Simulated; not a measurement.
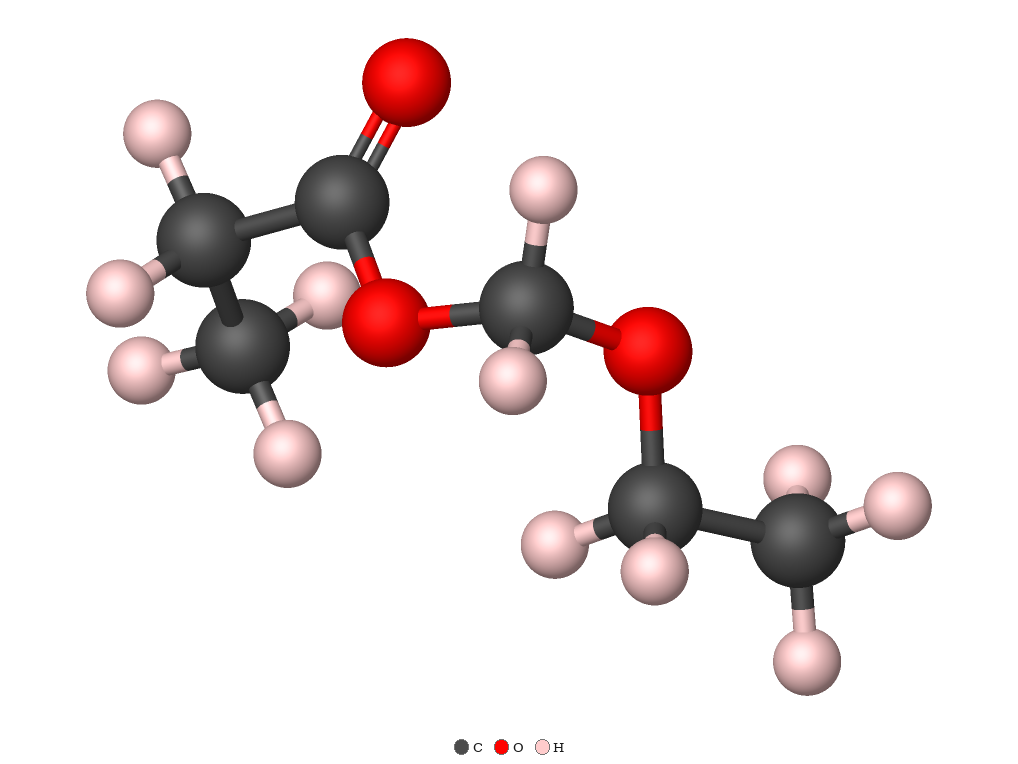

(Drawn from a calculation with the program.)

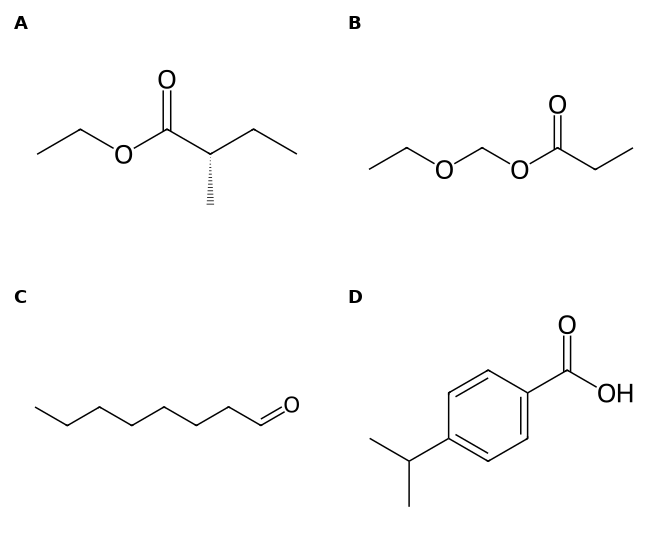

The first picture shows one of the molecules drawn in the second. Which?

Answer. B, `CCOCOC(=O)CC`.

Timing: 4 timed runs behind this (inputs of 21 to 25 atoms) took 17 to 67 s of wall time each, on one NVIDIA H100 GPU, with 4 to 5 threads of AMD EPYC 7R13. The hosts and some GPUs were shared, and the program was a development build.
